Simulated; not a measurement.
**Sc6H: from a guess to a relaxed structure**

The task: take a trial cell of Sc6H to zero force and stress.

Computed with an electronic-structure code (DFT PBE, scalar-relativistic, plane waves, PAW, unless a step's input says otherwise).

## 1. Starting point

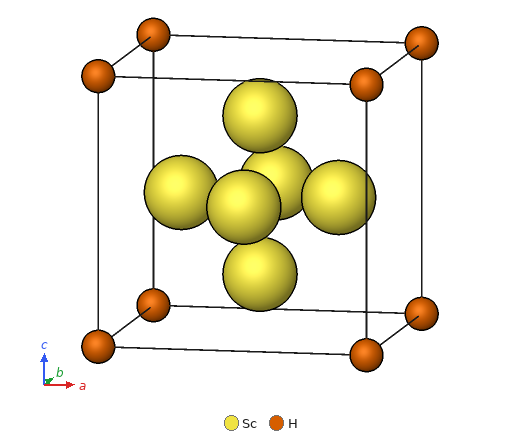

The starting structure, seen slightly off an axis (scandium yellow, hydrogen orange). Atoms on the faces are drawn again on the opposite ones.

As a file:

```xyz
7
Lattice="4.7987 0.0000 0.0000 0.0000 4.7987 0.0000 0.0000 0.0000 4.7987" Properties=species:S:1:pos:R:3 pbc="T T T"
Sc    0.9933    2.3994    2.3994
Sc    2.3994    0.9933    2.3994
Sc    3.8054    2.3994    2.3994
Sc    2.3994    3.8054    2.3994
Sc    2.3994    2.3994    0.9933
Sc    2.3994    2.3994    3.8054
H     0.0000    0.0000    0.0000
```

Recipe of the guess: species swapped into a database cell of BaB6 (Pm-3m, No. 221), with H on the Ba sites and Sc on the B sites. The dimensions are guesses.

## 2. A first look at the guess

Contents of input.yaml:

```yaml
crystal:
  lattice:
    - [4.79874182, 0.0, 0.0]
    - [0.0, 4.79874182, 0.0]
    - [0.0, 0.0, 4.79874182]
  atoms:
    - { symbol: Sc, position: [0.207, 0.5, 0.5] }
    - { symbol: Sc, position: [0.5, 0.207, 0.5] }
    - { symbol: Sc, position: [0.793, 0.5, 0.5] }
    - { symbol: Sc, position: [0.5, 0.793, 0.5] }
    - { symbol: Sc, position: [0.5, 0.5, 0.207] }
    - { symbol: Sc, position: [0.5, 0.5, 0.793] }
    - { symbol: H, position: [0.0, 0.0, 0.0] }
basis:
  ecutwfc: 420
kpoints:
  mp_grid: { grid: [4, 4, 4] }
hamiltonian:
  xc: pbe
scf:
  occupations: { method: gaussian, width: 0.1 }
  lower_state_search: "off"
output:
  forces: true
  stress: true
  eigenvalues: true
```

Run with:

```sh
dft run input.yaml --threads 1 --pin off --max-ram 2048MiB --backend cpu --events-out ev --progress --plain --runs-dir out
```

Log, cut to the lines that bear on the results:

```text
[...]
SCF converged after 8 iterations
Free energy (F): -12791.508863 eV
[...]
E sigma→0 (E₀):  -12791.492419 eV
Entropy (-TS):   -0.032888 eV (-4.698 meV/atom)
Fermi energy:    12.282820 eV
[...]
--- Forces (eV/Å), atoms counted from 1 ---
  atom   1  Sc   -11.66111129     0.00000000     0.00000000
  atom   2  Sc    -0.00000000   -11.66111129     0.00000000
  atom   3  Sc    11.66111129    -0.00000000     0.00000000
  atom   4  Sc     0.00000000    11.66111129     0.00000000
  atom   5  Sc    -0.00000000     0.00000000   -11.66111129
  atom   6  Sc    -0.00000000     0.00000000    11.66111129
  atom   7  H     -0.00000000    -0.00000000     0.00000000
[...]
--- Stress (GPa, compression-positive) ---
       77.936490       0.000000      -0.000000
        0.000000      77.936490       0.000000
        0.000000       0.000000      77.936490
  P = ⅓ Tr σ = 77.9365 GPa (779.365 kbar)
--- Band table (eV; the first three rows and the last of 10) ---
[...]
```

Run time: 2 s. Hardware: 1 thread of Intel Xeon 6975P-C (Granite Rapids), shared host; peak memory 0.41 GiB.

The probe gives pressure 77.9 GPa, largest force 11.66 eV/Å, gap on this mesh none (metal). A guess like this is first relaxed loosely on the coarse mesh.

## 3. A loose first relaxation

input.yaml, as its differences from that of step 2:

```diff
@@ -26 +26,6 @@
   eigenvalues: true
+relax:
+  adjacent_minimum: "off"
+  f_tol: 0.04
+  max_steps: 70
+  cell: { stress_tol: 0.4 }
```

Run with:

```sh
dft run input.yaml --threads 1 --pin off --max-ram 2048MiB --backend cpu --events-out ev --progress --plain --runs-dir out
```

Log:

```text
Warning: RAYON_NUM_THREADS=1 ignored (pool sized by the plan → 1); use --threads N
Engine: dft, x86_64-unknown-linux-gnu
Pseudopotentials: kind: paw
Pseudopotential: Sc, paw, valence charge 11, recommended cutoff 420 eV (normal), Sc.paw
Pseudopotential: H, paw, valence charge 1, recommended cutoff 420 eV (normal), H.paw
Functional definition: PBE
  parameter kappa = 0.804
  parameter beta = 0.06672455060314922
  exchange = pbe_x(kappa = kappa, mu = beta*pi^2/3)
  correlation = pbe_c(beta = beta)
Crystal: 7 atoms, lattice volume = 110.505 Å³
Basis set: ecut = 420 eV, 2109 PW (Γ), exchange–correlation on 72×72×72 points (8 copies of the dense FFT grid, shifted against one another)
Bands: 41, of which v1, the nominal top of the filled ones, is band 34 counted from 1 (33 counted from 0)
Symmetry: 48 space group operations
Space group: Pm-3m (ITA 221), of the structure as read, at distance tolerance 4.8e-5 Å
k-points: 10 of 64
Non-local potential: Sc, projectors of the file, l = 0: 3, l = 1: 2, l = 2: 3, l = 3: 1
Non-local potential: H, projectors of the file, l = 0: 2, l = 1: 1
PAW form: soft (Blöchl's): semilocal exchange-correlation on the pseudo side does not see the compensation charge
PAW one-centre angular grid: Sc, 590 points (default); XC on 64 Gauss nodes
PAW one-centre angular grid: H, 110 points (default); XC on 64 Gauss nodes
Initial density: superposition of atomic densities (neutral atoms: chi_scale 0, normalization atom), corrected by the library's trained network
Initial wavefunctions: pseudopotential atomic-orbital guess
Functional: x = pbe(κ = 0.804, μ = 0.2195149727645171), c = pbe(β = 0.06672455060314922)
SCF iter   1: F=—  HF=-12792.410428 eV  |F-HF|=—  |Δ(HF+E_count)|=         —  Δρ=5.77e-2  dr2=4.68e0  ethr=1.77e-3  ⟨swp⟩=5.1  Hψ=1609  notcnv=0
preconditioner: auto → Resta (q_TF=auto, 2.510 Å⁻¹)  ε∞=21.9  [insulator: Δε(μ)=0.175 eV  Ē_g=3.369 eV  σ=0.100 eV  W_gap=0.56  n_scr=26 (ndim 8)  ℏωp=15.4 eV  f_vac=0.000  D(μ)=5.45/eV (n_scr^D=56)  ε∞_Penn≈21.9]
SCF iter   2: F=—  HF=-12791.865284 eV  |F-HF|=—  |Δ(HF+E_count)|=   5.45e-1  Δρ=3.46e-2  dr2=1.94e0  ethr=1.77e-3  ⟨swp⟩=2.0  Hψ=577  notcnv=0  defer=13
preconditioner: auto → Kerker (q_TF=auto, 2.510 Å⁻¹)  [metal: Δε(μ)=0.117 eV  Ē_g=3.334 eV  σ=0.100 eV  W_gap=0.49  n_scr=26 (ndim 8)  ℏωp=15.4 eV  f_vac=0.000  D(μ)=5.63/eV (n_scr^D=56)]
SCF iter   3: F=—  HF=-12791.499849 eV  |F-HF|=—  |Δ(HF+E_count)|=   3.65e-1  Δρ=5.97e-3  dr2=3.78e-2  ethr=1.77e-3  ⟨swp⟩=2.5  Hψ=547  notcnv=0  defer=13
SCF iter   4: F=—  HF=-12791.508575 eV  |F-HF|=—  |Δ(HF+E_count)|=   8.73e-3  Δρ=1.80e-3  dr2=5.81e-3  ethr=5.65e-5  ⟨swp⟩=2.0  Hψ=632  notcnv=0  defer=14
SCF iter   5: F=—  HF=-12791.509283 eV  |F-HF|=—  |Δ(HF+E_count)|=   7.08e-4  Δρ=4.96e-4  dr2=3.17e-4  ethr=8.66e-6  ⟨swp⟩=2.0  Hψ=471  notcnv=0  defer=14
SCF iter   6: F=—  HF=-12791.509441 eV  |F-HF|=—  |Δ(HF+E_count)|=   1.58e-4  Δρ=1.43e-4  dr2=1.78e-5  ethr=4.73e-7  ⟨swp⟩=2.0  Hψ=502  notcnv=0  defer=14
SCF iter   7: F=—  HF=-12791.508861 eV  |F-HF|=—  |Δ(HF+E_count)|=   5.80e-4  Δρ=4.39e-5  dr2=1.92e-6  ethr=2.66e-8  ⟨swp⟩=2.0  Hψ=672  notcnv=0  defer=14
SCF iter   8: F=-12791.508863 eV  HF=-12791.508862 eV  |F-HF|=3.74e-8  |Δ(HF+E_count)|=   1.52e-6  Δρ=6.84e-6  dr2=3.52e-8  ethr=1.49e-10  ⟨swp⟩=8.7  Hψ=2012  notcnv=0
SCF 1 converged in 8 iterations: F = -12791.508863 eV  dr2 = 3.52e-8
relax step   1: F+E_penalty+E_count = -12791.50886250 eV  Δ(F+E_penalty+E_count) = +0.000e0 eV  max|allowed force component| = 1.166e1 eV/Å  Δτ_max = 0.0000 Å  P = +77.936 GPa  Ω = 110.505 Å³  (8 SCF iters, dr2 threshold 1.00e-7 eV, accepted)
[... from here on, the SCF cycles and remarks between the steps are left out ...]
relax step   2: F+E_penalty+E_count = -12800.11548433 eV  Δ(F+E_penalty+E_count) = -8.607e0 eV  max|allowed force component| = 4.590e0 eV/Å  Δτ_max = 0.0510 Å  P = +43.669 GPa  Ω = 127.792 Å³  energy of the carried Pulay correction = -6.438e-3 eV  (8 SCF iters, dr2 threshold 7.00e-7 eV, accepted)
relax step   3: F+E_penalty+E_count = -12804.85612502 eV  Δ(F+E_penalty+E_count) = -4.741e0 eV  max|allowed force component| = 2.600e0 eV/Å  Δτ_max = 0.0245 Å  P = +29.917 GPa  Ω = 146.656 Å³  energy of the carried Pulay correction = -1.218e-2 eV  (9 SCF iters, dr2 threshold 7.00e-7 eV, accepted)
relax step   4: F+E_penalty+E_count = -12808.47327737 eV  Δ(F+E_penalty+E_count) = -3.617e0 eV  max|allowed force component| = 8.962e-1 eV/Å  Δτ_max = 0.0315 Å  P = +20.891 GPa  Ω = 167.274 Å³  energy of the carried Pulay correction = -1.734e-2 eV  (9 SCF iters, dr2 threshold 7.00e-7 eV, accepted)
relax step   5: F+E_penalty+E_count = -12810.85015419 eV  Δ(F+E_penalty+E_count) = -2.377e0 eV  max|allowed force component| = 2.199e-1 eV/Å  Δτ_max = 0.0167 Å  P = +12.501 GPa  Ω = 189.563 Å³  energy of the carried Pulay correction = -2.197e-2 eV  (10 SCF iters, dr2 threshold 7.00e-7 eV, accepted)
relax step   6: F+E_penalty+E_count = -12812.07796045 eV  Δ(F+E_penalty+E_count) = -1.228e0 eV  max|allowed force component| = 2.688e-1 eV/Å  Δτ_max = 0.0111 Å  P = +4.083 GPa  Ω = 213.678 Å³  energy of the carried Pulay correction = -2.614e-2 eV  (8 SCF iters, dr2 threshold 7.00e-7 eV, accepted)
relax step   7: F+E_penalty+E_count = -12812.23810062 eV  Δ(F+E_penalty+E_count) = -1.601e-1 eV  max|allowed force component| = 4.298e-1 eV/Å  Δτ_max = 0.0012 Å  P = -0.070 GPa  Ω = 227.108 Å³  energy of the carried Pulay correction = -2.818e-2 eV  (8 SCF iters, dr2 threshold 7.00e-7 eV, accepted)
relax step   8: F+E_penalty+E_count = -12812.24892754 eV  Δ(F+E_penalty+E_count) = -1.083e-2 eV  max|allowed force component| = 3.408e-1 eV/Å  Δτ_max = 0.0037 Å  P = +0.062 GPa  Ω = 226.894 Å³  energy of the carried Pulay correction = -2.814e-2 eV  (6 SCF iters, dr2 threshold 7.00e-7 eV, accepted)
relax step   9: F+E_penalty+E_count = -12812.26990424 eV  Δ(F+E_penalty+E_count) = -2.098e-2 eV  max|allowed force component| = 1.946e-2 eV/Å  Δτ_max = 0.0151 Å  P = +0.092 GPa  Ω = 228.082 Å³  energy of the carried Pulay correction = -2.832e-2 eV  (6 SCF iters, dr2 threshold 7.00e-7 eV, accepted)
relax step  10: F+E_penalty+E_count = -12813.53089913 eV  Δ(F+E_penalty+E_count) = -1.261e0 eV  max|allowed force component| = 1.022e-2 eV/Å  Δτ_max = 0.0000 Å  P = +7.101 GPa  Ω = 228.082 Å³  stress off target by 7.10e0 GPa  SCF on the basis re-selected at this cell (its energy is not comparable with the rows above)  (8 SCF iters)
relax step  11: F+E_penalty+E_count = -12814.58241863 eV  Δ(F+E_penalty+E_count) = -1.052e0 eV  max|allowed force component| = 3.367e-3 eV/Å  Δτ_max = 0.0301 Å  P = +5.115 GPa  Ω = 256.021 Å³  energy of the carried Pulay correction = -4.153e-3 eV  (8 SCF iters, dr2 threshold 7.00e-7 eV, accepted)
relax step  12: F+E_penalty+E_count = -12815.38991327 eV  Δ(F+E_penalty+E_count) = -8.075e-1 eV  max|allowed force component| = 1.815e-1 eV/Å  Δτ_max = 0.0261 Å  P = +3.619 GPa  Ω = 285.445 Å³  energy of the carried Pulay correction = -7.781e-3 eV  (9 SCF iters, dr2 threshold 7.00e-7 eV, accepted)
relax step  13: F+E_penalty+E_count = -12816.04287801 eV  Δ(F+E_penalty+E_count) = -6.530e-1 eV  max|allowed force component| = 7.690e-2 eV/Å  Δτ_max = 0.0387 Å  P = +2.636 GPa  Ω = 316.828 Å³  energy of the carried Pulay correction = -1.102e-2 eV  (8 SCF iters, dr2 threshold 7.00e-7 eV, accepted)
relax step  14: F+E_penalty+E_count = -12816.48823765 eV  Δ(F+E_penalty+E_count) = -4.454e-1 eV  max|allowed force component| = 4.580e-2 eV/Å  Δτ_max = 0.0347 Å  P = +1.575 GPa  Ω = 350.571 Å³  energy of the carried Pulay correction = -1.396e-2 eV  (8 SCF iters, dr2 threshold 7.00e-7 eV, accepted)
relax step  15: F+E_penalty+E_count = -12816.67914730 eV  Δ(F+E_penalty+E_count) = -1.909e-1 eV  max|allowed force component| = 2.672e-2 eV/Å  Δτ_max = 0.0243 Å  P = +0.184 GPa  Ω = 386.634 Å³  energy of the carried Pulay correction = -1.661e-2 eV  (9 SCF iters, dr2 threshold 7.00e-7 eV, accepted)
relax step  16: F+E_penalty+E_count = -12816.89038251 eV  Δ(F+E_penalty+E_count) = -2.112e-1 eV  max|allowed force component| = 2.798e-2 eV/Å  Δτ_max = 0.0000 Å  P = +1.107 GPa  Ω = 386.634 Å³  stress off target by 1.11e0 GPa  SCF on the basis re-selected at this cell (its energy is not comparable with the rows above)  (9 SCF iters)
relax step  17: F+E_penalty+E_count = -12817.04274652 eV  Δ(F+E_penalty+E_count) = -1.524e-1 eV  max|allowed force component| = 1.890e-2 eV/Å  Δτ_max = 0.0187 Å  P = +0.467 GPa  Ω = 419.031 Å³  energy of the carried Pulay correction = -2.905e-3 eV  (10 SCF iters, dr2 threshold 7.00e-7 eV, accepted)
relax step  18: F+E_penalty+E_count = -12817.08979015 eV  Δ(F+E_penalty+E_count) = -4.704e-2 eV  max|allowed force component| = 1.087e-1 eV/Å  Δτ_max = 0.0362 Å  P = +0.088 GPa  Ω = 460.645 Å³  energy of the carried Pulay correction = -6.130e-3 eV  (11 SCF iters, dr2 threshold 5.45e-7 eV, accepted)
relax step  19: F+E_penalty+E_count = -12817.09344427 eV  Δ(F+E_penalty+E_count) = -3.654e-3 eV  max|allowed force component| = 3.609e-2 eV/Å  Δτ_max = 0.0106 Å  P = -0.056 GPa  Ω = 459.639 Å³  energy of the carried Pulay correction = -6.058e-3 eV  (8 SCF iters, dr2 threshold 7.00e-7 eV, accepted)
relax step  20: F+E_penalty+E_count = -12817.09935157 eV  Δ(F+E_penalty+E_count) = -5.907e-3 eV  max|allowed force component| = 3.626e-2 eV/Å  Δτ_max = 0.0000 Å  P = -0.056 GPa  Ω = 459.639 Å³  stress off target by 5.58e-2 GPa  SCF on the basis re-selected at this cell (its energy is not comparable with the rows above)  (7 SCF iters)
basis re-selected at this cell: Δ(F+E_penalty+E_count) = -5.907e-3 eV, ΔP = -0.000 GPa vs the last step (what re-selecting the basis moved, of the pressure what is left beyond the Pulay correction that the steps carried, after the strain that the cell walked since its last selection, with what the two solves' SCF thresholds leave and, on support functions, any second-order correction that the steps lacked; it is no measure of the basis error at this ecutwfc). The dense FFT grid was sized anew with the basis: this SCF ran on 54×54×54 points, the steps before it on 50×50×50, so part of this shift can come from that change (see relax.cell in the input reference). This SCF's stress stands 5.58e-2 GPa from its target on what of the cell is left free (relax.cell.stress_tol is 4.00e-1 GPa) and its largest allowed force component is 3.63e-2 eV/Å (relax.f_tol is 4.00e-2 eV/Å): within both
SCF converged after 7 iterations
Free energy (F): -12817.099352 eV
Harris-Foulkes:  -12817.099352 eV  (|F-HF|=1.63e-9)
Internal energy: -12816.883132 eV  (E = F + TS)
E sigma→0 (E₀):  -12816.991242 eV
Entropy (-TS):   -0.216220 eV (-30.889 meV/atom)
Fermi energy:    0.669979 eV
--- Per-component energies (eV) ---
  E_band       = -1595.454110
  E_kinetic    = 1565.856137
  E_local      = -10914.213938  (includes V_loc(G=0)·N_el)
  E_nonlocal   = 515.307549
  E_hartree    = 4354.311558
  E_xc         = -621.024449
  E_vxc        = -767.680891  (∫ρ·V_xc dr)
  E_paw        = -5737.480047  (= ΣΔE_a)
  E_vpaw       = -703.343403  (= ΣTr[D̂ρ^β])
  E_aug_tail   = -0.000858  (compensation charges beyond the density's cutoff)
  E_ewald      = -1979.639084
  E_smearing   = -0.216220  (= −TS)
  E_closure    = -0.000000  (closes the sum)
  Σ components = -12817.099352   (vs F -12817.099352, Δ=0.00e0)
--- Forces (eV/Å), atoms counted from 1 ---
  atom   1  Sc     0.03626057     0.00000000    -0.00000000
  atom   2  Sc    -0.00000000     0.03626057     0.00000000
  atom   3  Sc    -0.03626057    -0.00000000     0.00000000
  atom   4  Sc     0.00000000    -0.03626057    -0.00000000
  atom   5  Sc     0.00000000    -0.00000000     0.03626057
  atom   6  Sc    -0.00000000     0.00000000    -0.03626057
  atom   7  H      0.00000000     0.00000000     0.00000000
  max |Σ_I F_I| component: 3.18e-17 eV/Å
--- Stress (GPa, compression-positive) ---
       -0.055833      -0.000000      -0.000000
       -0.000000      -0.055833       0.000000
       -0.000000       0.000000      -0.055833
  P = ⅓ Tr σ = -0.0558 GPa (-0.558 kbar)
--- Band table (eV; the first three rows and the last of 10) ---
  k-point 0: bands = ["-49.2347", "-49.1800", "-49.1800", "-49.1800", "-49.1603", "-49.1603", "-28.0153", "-27.9888", "-27.9888", "-27.9888", "-27.9707", "-27.9707", "-27.9707", "-27.8545", "-27.8545", "-27.8545", "-27.7561", "-27.7561", "-27.7561", "-27.6649", "-27.6649", "-27.6465", "-27.6465", "-27.6465", "-2.6683", "-0.2087", "-0.1315", "-0.1315", "-0.1315", "0.0401", "0.0401", "0.6616", "0.6751", "0.6751", "0.6751", "0.7009", "1.1664", "1.1664", "1.1664", "1.2150", "1.2150"]
[... 3 lines left out ...]
--- Relaxed structure (17 steps of the walk, 17 accepted, 3 SCFs on fresh bases) ---
  F+E_penalty+E_count = -12817.09935157 eV   max|allowed force component| = 3.626e-2 eV/Å   (the final SCF, on the basis selected at the relaxed cell)
  cell:  # Å, volume = 459.6387 Å³
    - [7.717421031238111, 1.0721010023755612e-32, 6.756804221558552e-33]
    - [7.254336123858588e-33, 7.717421031238109, 2.5679065925163143e-34]
    - [-3.6913657267422e-34, 2.5679065925163143e-34, 7.717421031238109]
  atoms:
    - { symbol: Sc, position: [0.223873961925103, 0.5, 0.5] }
    - { symbol: Sc, position: [0.5, 0.223873961925103, 0.5] }
    - { symbol: Sc, position: [0.7761260380748972, 0.5, 0.5] }
    - { symbol: Sc, position: [0.5, 0.7761260380748972, 0.5] }
    - { symbol: Sc, position: [0.5, 0.5, 0.223873961925103] }
    - { symbol: Sc, position: [0.5, 0.5, 0.7761260380748972] }
    - { symbol: H, position: [1.3878844308306274e-18, -3.4212965039080482e-19, 2.0011356909650828e-19] }
```

It took 89 s on 1 thread of Intel Xeon 6975P-C (Granite Rapids), shared host; peak memory 0.68 GiB.

Relaxation path:

```
step  E - E(step 1) (eV/cell)  largest force component (eV/Å)  pressure (GPa)  volume (Å³)
   1                   0.0000                         11.6611           77.94       110.51
   2                  -8.6066                          4.5904           43.67       127.79
   3                 -13.3473                          2.6004           29.92       146.66
   4                 -16.9644                          0.8962           20.89       167.27
   5                 -19.3413                          0.2199           12.50       189.56
   6                 -20.5691                          0.2688            4.08       213.68
   7                 -20.7292                          0.4298           -0.07       227.11
   8                 -20.7401                          0.3408            0.06       226.89
   9                 -20.7610                          0.0195            0.09       228.08
  10                 -22.0220                          0.0102            7.10       228.08
  11                 -23.0736                          0.0034            5.11       256.02
  12                 -23.8811                          0.1815            3.62       285.44
  13                 -24.5340                          0.0769            2.64       316.83
  14                 -24.9794                          0.0458            1.57       350.57
  15                 -25.1703                          0.0267            0.18       386.63
  16                 -25.3815                          0.0280            1.11       386.63
  17                 -25.5339                          0.0189            0.47       419.03
  18                 -25.5809                          0.1087            0.09       460.64
  19                 -25.5846                          0.0361           -0.06       459.64
  20                 -25.5905                          0.0363           -0.06       459.64
```

Step 1 is the start. Steps 10, 16, 20 each repeat the geometry before them on a plane-wave basis chosen anew, so the energy can jump there without any move.

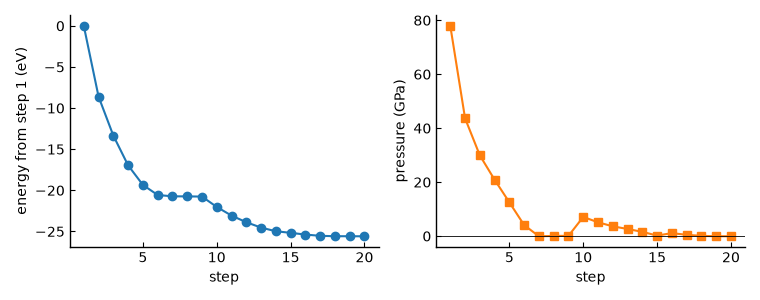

Energy and pressure along the relaxation.

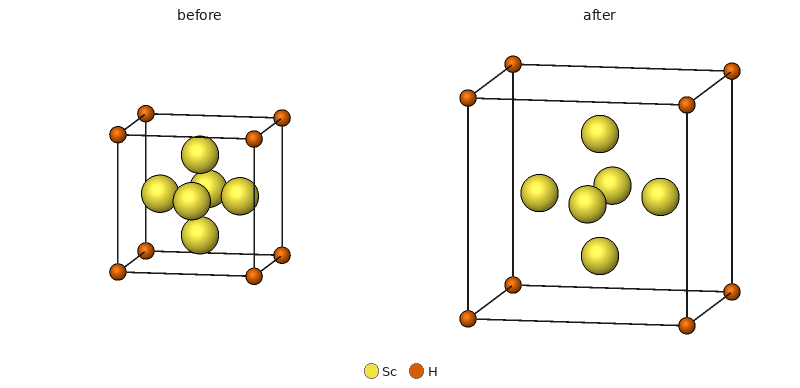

Before and after, at one scale.

|  | before | after | change |
| --- | --- | --- | --- |
| a (Å) | 4.799 | 7.717 | +60.8 % |
| b (Å) | 4.799 | 7.717 | +60.8 % |
| c (Å) | 4.799 | 7.717 | +60.8 % |
| volume (Å³/atom) | 15.79 | 65.66 | +315.9 % |
| shortest distance (Å) | 1.987 | 3.014 | +51.7 % |
| space group (0.01 Å) | Pm-3m | Pm-3m | same |

Forces and stress were held to the start's 48 operations: a distortion of lower symmetry was not tested.

[end of part 1 of 2]
